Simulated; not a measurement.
# What (KF)2(MgS)1 [001] superlattice, started as rocksalt type distorts into, part 2 of 3

Wanted: the energy along a soft mode of (KF)2(MgS)1 [001] superlattice, started as rocksalt type and the structure at the end.

DFT LDA, scalar-relativistic, plane waves, PAW.

So far. Step 2 (Linear response at the zone centre): Before it was imposed, the acoustic sum rule was missed by 1.7e-4 eV/Å² and the charge sum rule by 0.0041 e. Small misses are needed for a sound result but don't prove that mesh and cutoff are converged. The lowest optical mode is imaginary, 147.8i cm⁻¹, so the energy falls along it. Step 3 (The mode frozen in, largest atomic shift 0 Å): At this level the gap is 3.10 eV on the k-mesh of the self-consistent run, which can miss the band edges.

The structure was built from a prototype and need not be the compound's stable phase.

## Step 4: The mode frozen in, largest atomic shift 0.22 Å

The atoms are moved along the unstable eigenvector, the largest shift by 0.22 Å, with the cell fixed.

input.yaml reads:

```yaml
crystal:
  lattice:
    - [2.5358935417, 2.5358935417, 0.0]
    - [-2.5358935417, 2.5358935417, 0.0]
    - [2.5358935417, 0.0, 7.9134483449]
  atoms:
    - { symbol: F, position: [0.5251153004, 0.4748846996, 0.9497693992] }
    - { symbol: F, position: [0.8289467098, 0.1710532902, 0.3421065804] }
    - { symbol: K, position: [0.9885307176, 0.0114692824, 0.0229385648] }
    - { symbol: K, position: [0.343491156, 0.656508844, 0.313017688] }
    - { symbol: Mg, position: [0.652766279, 0.347233721, 0.6944674421] }
    - { symbol: S, position: [0.1665204723, 0.8334795277, 0.6669590554] }
kpoints:
  mp_grid: { grid: [8, 8, 8] }
hamiltonian:
  xc: lda
scf:
  occupations: { method: gaussian, width: 0.02 }
output:
  forces: true
  stress: true
  eigenvalues: true
```

Started as:

```console
$ dft run input.yaml --threads 8 --pin off --max-ram 14336MiB --backend cpu --events-out ev --progress --plain --runs-dir out
```

Numbers of over 12 decimals in the logs are rounded to 6 here.

Log:

```text
[...]
Crystal: 6 atoms, lattice volume = 101.779 Å³
Basis set: ecut = 420 eV, 1971 PW (Γ)
Bands: 30, of which v1, the nominal top of the filled ones, is band 24 counted from 1 (23 counted from 0)
Symmetry: 8 space group operations
[...]
k-points: 59 of 512 (time reversal used)
[...]
k-point 0: bands = [... 20 lower, 2.4840, 4.6330, 5.3685, 5.3685, 8.6332, 10.2355, 10.4313, 11.0926, ... 1 higher]
  k-point 1: bands = [... 20 lower, 2.4841, 4.5736, 5.3669, 5.3669, 8.7156, 10.1984, 10.3328, 11.1816, ... 1 higher]
  k-point 2: bands = [... 20 lower, 2.4839, 4.4321, 5.3631, 5.3631, 8.9296, 10.1105, 10.1254, 11.4069, ... 1 higher]
  k-point 58: bands = [... 20 lower, 2.3451, 3.0851, 3.0851, 5.4435, 9.0171, 10.4508, 10.4508, 12.3312, ... 1 higher]
[key lines of the parts left out:]
SCF converged after 8 iterations
Free energy (F): -7359.168955 eV
Fermi energy:    7.163359 eV
P = ⅓ Tr σ = 0.9832 GPa (9.832 kbar)
```

Elapsed: 4 s, on 8 threads of Arm Neoverse N1, shared host; peak memory 0.47 GiB; 29 s of CPU time.

This step gave:

- pressure: 0.9832 GPa
- gap on the k-mesh: 2.940 eV
- energy from the undistorted cell: -7.084 meV/atom

The energy, extrapolated to zero smearing, is -7.08 meV/atom against the undistorted cell.

The run ends at a pressure of 0.98 GPa, with forces up to 0.27 eV/Å.

## Step 5: Energy along the mode, all amplitudes (two of the runs are shown above)

An imaginary frequency means negative curvature, so the energy should fall and then rise again as anharmonic terms take over.

Numbers from this step:

```yaml
depth_at_the_lowest_point_sampled: 7.084 meV/atom
largest_atomic_shift_at_that_point: 0.22 Å
```

Energy from the parent against largest atomic shift:

```
largest atomic shift (Å)  energy from the parent (meV/atom)
                   0.000                                  0
                   0.040                             -0.481
                   0.080                              -1.83
                   0.140                              -4.80
                   0.220                              -7.08
                   0.320                               7.55
```

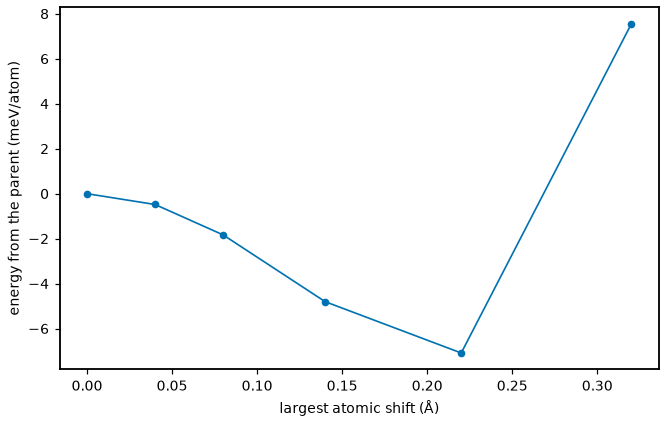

Energy from the parent against largest atomic shift.

Displacement at unit largest shift by atom:

```
atom  x (Å)  y (Å)  z (Å)  size
  F1   0.00   0.00  -0.75  0.75
  F2   0.00   0.00  -0.75  0.75
  K3   0.00   0.00   0.05  0.05
  K4   0.00   0.00   0.05  0.05
 Mg5   0.00   0.00   1.00  1.00
  S6   0.00   0.00   0.01  0.01
```

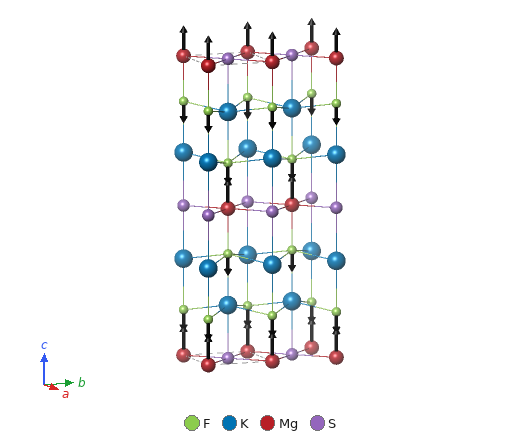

Displacement at unit largest shift as arrows, the longest 1 Å. 1×2×1 conventional cells are drawn. Some periodic images of atoms are drawn too.

The lowest of the steps tried is at 0.22 Å, 7.08 meV/atom below the parent; the bottom of the well need not coincide with a step.

## Step 6: Relaxing from the distorted cell

Starting from the lowest point found, all atoms and the cell are let go, so that strain and other modes of the same symmetry can join in.

Changes to input.yaml since step 4:

```diff
@@ -17,3 +17,3 @@
 scf:
-  occupations: { method: gaussian, width: 0.02 }
+  occupations: { method: fixed }
 output:
@@ -22 +22,6 @@
   eigenvalues: true
+relax:
+  adjacent_minimum: "off"
+  f_tol: 0.002
+  max_steps: 120
+  cell: { stress_tol: 0.03 }
```

Log:

```text
[...]
Crystal: 6 atoms, lattice volume = 101.779 Å³
Basis set: ecut = 420 eV, 1971 PW (Γ)
Bands: 30, of which v1, the nominal top of the filled ones, is band 24 counted from 1 (23 counted from 0)
Symmetry: 8 space group operations
[...]
k-points: 59 of 512 (time reversal used)
[...]
SCF iter   1: F=—  HF=-7359.214905 eV  |F-HF|=—  |Δ(HF+E_count)|=         —  Δρ=1.40e-2  dr2=1.46e-1  ethr=1.77e-3  ⟨swp⟩=4.6  Hψ=6938  notcnv=0  defer=184
[...]
SCF iter   8: F=-7359.168955 eV  HF=-7359.168955 eV  |F-HF|=2.41e-9  |Δ(HF+E_count)|=   2.39e-8  Δρ=2.53e-6  dr2=6.67e-9  ethr=2.08e-10  ⟨swp⟩=11.1  Hψ=10231  notcnv=0
SCF 1 converged in 8 iterations: F = -7359.168955 eV  dr2 = 6.67e-9
[...]
relax step   1: F+E_penalty+E_count = -7359.16895525 eV  Δ(F+E_penalty+E_count) = +0.000e0 eV  max|allowed force component| = 2.689e-1 eV/Å  Δτ_max = 0.0000 Å  P = +0.983 GPa  Ω = 101.779 Å³  (8 SCF iters, dr2 threshold 1.00e-7 eV, accepted)
Crystal: 6 atoms, lattice volume = 105.078 Å³
Basis set: ecut = 420 eV, 2071 PW (Γ)
[...]
iter 1 solved again at ethr=6.71e-4 eV; its pass at ethr=3.10e-3 eV (dr2=3.22e-1 eV) is discarded
[...]
SCF iter   8: F=-7359.237999 eV  HF=-7359.237998 eV  |F-HF|=4.78e-9  |Δ(HF+E_count)|=   4.02e-7  Δρ=5.00e-6  dr2=2.02e-8  ethr=1.25e-9  ⟨swp⟩=3.9  Hψ=7742  notcnv=0
SCF 2 converged in 8 iterations: F = -7359.237999 eV  dr2 = 2.02e-8
relax step   2: F+E_penalty+E_count = -7359.23799850 eV  Δ(F+E_penalty+E_count) = -6.904e-2 eV  max|allowed force component| = 2.985e-1 eV/Å  Δτ_max = 0.1252 Å  P = +0.301 GPa  Ω = 105.078 Å³  energy of the carried Pulay correction = -6.803e-3 eV  (8 SCF iters, dr2 threshold 6.00e-7 eV, accepted)
Crystal: 6 atoms, lattice volume = 109.419 Å³
Basis set: ecut = 420 eV, 2117 PW (Γ)
[...]
SCF iter   8: F=-7359.339534 eV  HF=-7359.339534 eV  |F-HF|=2.64e-8  |Δ(HF+E_count)|=   2.45e-7  Δρ=1.15e-5  dr2=1.37e-7  ethr=1.25e-9  ⟨swp⟩=10.7  Hψ=9783  notcnv=0
SCF 3 converged in 8 iterations: F = -7359.339534 eV  dr2 = 1.37e-7
relax step   3: F+E_penalty+E_count = -7359.33953407 eV  Δ(F+E_penalty+E_count) = -1.015e-1 eV  max|allowed force component| = 3.611e-1 eV/Å  Δτ_max = 0.1928 Å  P = -0.742 GPa  Ω = 109.419 Å³  energy of the carried Pulay correction = -1.543e-2 eV  (8 SCF iters, dr2 threshold 6.00e-7 eV, accepted)
[... from here on, the SCF cycles and remarks between the steps are left out ...]
relax step   4: F+E_penalty+E_count = -7359.37847744 eV  Δ(F+E_penalty+E_count) = -3.894e-2 eV  max|allowed force component| = 4.070e-1 eV/Å  Δτ_max = 0.1747 Å  P = -1.486 GPa  Ω = 112.929 Å³  energy of the carried Pulay correction = -2.216e-2 eV  (8 SCF iters, dr2 threshold 6.00e-7 eV, accepted)
relax step   5: F+E_penalty+E_count = -7359.40858362 eV  Δ(F+E_penalty+E_count) = -3.011e-2 eV  max|allowed force component| = 1.016e-1 eV/Å  Δτ_max = 0.0303 Å  P = -0.469 GPa  Ω = 111.184 Å³  energy of the carried Pulay correction = -1.884e-2 eV  (7 SCF iters, dr2 threshold 6.00e-7 eV, accepted)
relax step   6: F+E_penalty+E_count = -7359.41332608 eV  Δ(F+E_penalty+E_count) = -4.742e-3 eV  max|allowed force component| = 8.040e-2 eV/Å  Δτ_max = 0.0455 Å  P = -0.032 GPa  Ω = 110.464 Å³  energy of the carried Pulay correction = -1.746e-2 eV  (7 SCF iters, dr2 threshold 6.00e-7 eV, accepted)
relax step   7: F+E_penalty+E_count = -7359.41447719 eV  Δ(F+E_penalty+E_count) = -1.151e-3 eV  max|allowed force component| = 2.525e-2 eV/Å  Δτ_max = 0.0197 Å  P = -0.085 GPa  Ω = 110.594 Å³  energy of the carried Pulay correction = -1.771e-2 eV  (6 SCF iters, dr2 threshold 4.04e-7 eV, accepted)
relax step   8: F+E_penalty+E_count = -7359.41510318 eV  Δ(F+E_penalty+E_count) = -6.260e-4 eV  max|allowed force component| = 2.898e-2 eV/Å  Δτ_max = 0.0055 Å  P = +0.078 GPa  Ω = 110.311 Å³  energy of the carried Pulay correction = -1.716e-2 eV  (5 SCF iters, dr2 threshold 7.58e-8 eV, accepted)
relax step   9: F+E_penalty+E_count = -7359.41499794 eV  Δ(F+E_penalty+E_count) = +1.052e-4 eV  max|allowed force component| = 3.475e-3 eV/Å  Δτ_max = 0.0036 Å  P = -0.003 GPa  Ω = 110.424 Å³  energy of the carried Pulay correction = -1.738e-2 eV  (5 SCF iters, dr2 threshold 5.25e-8 eV, accepted)
relax step  10: F+E_penalty+E_count = -7359.41499913 eV  Δ(F+E_penalty+E_count) = -1.185e-6 eV  max|allowed force component| = 9.461e-4 eV/Å  Δτ_max = 0.0004 Å  P = +0.001 GPa  Ω = 110.424 Å³  energy of the carried Pulay correction = -1.738e-2 eV  (5 SCF iters, dr2 threshold 7.55e-10 eV, accepted)
relax step  11: F+E_penalty+E_count = -7359.49046726 eV  Δ(F+E_penalty+E_count) = -7.547e-2 eV  max|allowed force component| = 7.288e-3 eV/Å  Δτ_max = 0.0000 Å  P = +0.899 GPa  Ω = 110.424 Å³  stress off target by 2.09e0 GPa  SCF on the basis re-selected at this cell (its energy is not comparable with the rows above)  (8 SCF iters)
relax step  12: F+E_penalty+E_count = -7359.50662931 eV  Δ(F+E_penalty+E_count) = -1.616e-2 eV  max|allowed force component| = 1.532e-1 eV/Å  Δτ_max = 0.0623 Å  P = -0.234 GPa  Ω = 114.282 Å³  energy of the carried Pulay correction = -8.402e-3 eV  (8 SCF iters, dr2 threshold 6.00e-7 eV, accepted)
relax step  13: F+E_penalty+E_count = -7359.51017761 eV  Δ(F+E_penalty+E_count) = -3.548e-3 eV  max|allowed force component| = 4.461e-2 eV/Å  Δτ_max = 0.0198 Å  P = +0.084 GPa  Ω = 113.708 Å³  energy of the carried Pulay correction = -6.931e-3 eV  (6 SCF iters, dr2 threshold 6.00e-7 eV, accepted)
relax step  14: F+E_penalty+E_count = -7359.51071786 eV  Δ(F+E_penalty+E_count) = -5.402e-4 eV  max|allowed force component| = 1.020e-2 eV/Å  Δτ_max = 0.0063 Å  P = -0.011 GPa  Ω = 113.827 Å³  energy of the carried Pulay correction = -7.247e-3 eV  (6 SCF iters, dr2 threshold 1.24e-7 eV, accepted)
relax step  15: F+E_penalty+E_count = -7359.51077895 eV  Δ(F+E_penalty+E_count) = -6.110e-5 eV  max|allowed force component| = 6.356e-3 eV/Å  Δτ_max = 0.0018 Å  P = +0.002 GPa  Ω = 113.808 Å³  energy of the carried Pulay correction = -7.200e-3 eV  (6 SCF iters, dr2 threshold 6.50e-9 eV, accepted)
relax step  16: F+E_penalty+E_count = -7359.51074054 eV  Δ(F+E_penalty+E_count) = +3.841e-5 eV  max|allowed force component| = 4.256e-4 eV/Å  Δτ_max = 0.0008 Å  P = -0.002 GPa  Ω = 113.825 Å³  energy of the carried Pulay correction = -7.242e-3 eV  (5 SCF iters, dr2 threshold 2.53e-9 eV, accepted)
relax step  17: F+E_penalty+E_count = -7359.52059558 eV  Δ(F+E_penalty+E_count) = -9.855e-3 eV  max|allowed force component| = 5.119e-4 eV/Å  Δτ_max = 0.0000 Å  P = +0.051 GPa  Ω = 113.825 Å³  stress off target by 2.16e-1 GPa  SCF on the basis re-selected at this cell (its energy is not comparable with the rows above)  (8 SCF iters)
relax step  18: F+E_penalty+E_count = -7359.52045092 eV  Δ(F+E_penalty+E_count) = +1.447e-4 eV  max|allowed force component| = 8.099e-3 eV/Å  Δτ_max = 0.0067 Å  P = +0.016 GPa  Ω = 114.087 Å³  energy of the carried Pulay correction = -4.771e-4 eV  (6 SCF iters, dr2 threshold 1.17e-7 eV, accepted)
relax step  19: F+E_penalty+E_count = -7359.52037293 eV  Δ(F+E_penalty+E_count) = +7.799e-5 eV  max|allowed force component| = 3.267e-3 eV/Å  Δτ_max = 0.0026 Å  P = -0.007 GPa  Ω = 114.134 Å³  energy of the carried Pulay correction = -5.668e-4 eV  (6 SCF iters, dr2 threshold 4.10e-9 eV, accepted)
relax step  20: F+E_penalty+E_count = -7359.52041128 eV  Δ(F+E_penalty+E_count) = -3.835e-5 eV  max|allowed force component| = 7.470e-4 eV/Å  Δτ_max = 0.0005 Å  P = -0.001 GPa  Ω = 114.116 Å³  energy of the carried Pulay correction = -5.312e-4 eV  (6 SCF iters, dr2 threshold 6.67e-10 eV, accepted)
[...]
SCF iter   6: F=-7359.520985 eV  HF=-7359.520985 eV  |F-HF|=9.09e-13  |Δ(HF+E_count)|=  6.37e-12  Δρ=4.17e-8  dr2=1.88e-12  ethr=1.00e-12  ⟨swp⟩=5.0  Hψ=7127  notcnv=0
SCF 21 converged in 6 iterations: F = -7359.520985 eV  dr2 = 1.88e-12
relax step  21: F+E_penalty+E_count = -7359.52098469 eV  Δ(F+E_penalty+E_count) = -5.734e-4 eV  max|allowed force component| = 7.013e-4 eV/Å  Δτ_max = 0.0000 Å  P = +0.001 GPa  Ω = 114.116 Å³  stress off target by 1.60e-2 GPa  SCF on the basis re-selected at this cell (its energy is not comparable with the rows above)  (6 SCF iters)
[...]
SCF converged after 6 iterations
Free energy (F): -7359.520985 eV
[...]
Internal energy: -7359.520985 eV  (E = F + TS)
E sigma→0 (E₀):  -7359.520985 eV
Fermi energy:    4.604997 eV
[...]
--- Forces (eV/Å), atoms counted from 1 ---
  atom   1  F     -0.00000000     0.00000000     0.00048162
  atom   2  F      0.00000000    -0.00000000    -0.00042963
  atom   3  K      0.00000000    -0.00000000     0.00021877
  atom   4  K     -0.00000000     0.00000000     0.00007108
  atom   5  Mg    -0.00000000     0.00000000    -0.00069974
  atom   6  S     -0.00000000     0.00000000     0.00036731
  max |Σ_I F_I| component: 9.41e-6 eV/Å
--- Stress (GPa, compression-positive) ---
       -0.006502       0.000000      -0.000000
        0.000000      -0.006502      -0.000000
       -0.000000      -0.000000       0.016028
  P = ⅓ Tr σ = 0.0010 GPa (0.010 kbar)
--- Band table (eV; the first three rows and the last of 59) ---
  k-point 0: bands = [... 20 lower, 1.5381, 2.7631, 4.2071, 4.2071, 7.2529, 8.8456, 9.7871, 10.2666, ... 2 higher]
  k-point 1: bands = [... 20 lower, 1.5381, 2.7443, 4.2071, 4.2071, 7.3145, 8.7728, 9.7656, 10.3200, ... 2 higher]
  k-point 2: bands = [... 20 lower, 1.5381, 2.6990, 4.2070, 4.2070, 7.4864, 8.5841, 9.7225, 10.4357, ... 2 higher]
  k-point 58: bands = [... 20 lower, 1.2802, 1.6328, 1.6328, 4.0712, 7.4078, 9.9860, 9.9860, 10.9107, ... 2 higher]
--- Relaxed structure (18 steps of the walk, 18 accepted, 3 SCFs on fresh bases) ---
  F+E_penalty+E_count = -7359.52098469 eV   max|allowed force component| = 7.013e-4 eV/Å   (the final SCF, on the basis selected at the relaxed cell)
  cell:  # Å, volume = 114.1156 Å³
    - [2.476698, 2.476698, 0]
    - [-2.476698, 2.476698, 0]
    - [2.476698, 0, 9.301835]
  atoms:
    - { symbol: F, position: [0.530120, 0.469880, 0.939760] }
    - { symbol: F, position: [0.861366, 0.138634, 0.277268] }
    - { symbol: K, position: [0.993927, 0.00607273, 0.012145] }
    - { symbol: K, position: [0.324979, 0.675021, 0.350041] }
    - { symbol: Mg, position: [0.634319, 0.365681, 0.731362] }
    - { symbol: S, position: [0.160659, 0.839341, 0.678681] }
```

Wall time 98 s (8 threads); peak memory 0.58 GiB; 12 min of CPU time.

[end of part 2 of 3]

[Logs are printed without paths, hosts, clocks, repeated set-up lines and the standing remarks that a program may print on its own settings, such as how far it seeks lower states.]

[Hosts, paths, dates, database ids (printed as entryN), source tags and the programs' standing remarks are cut or masked in the printed files.]
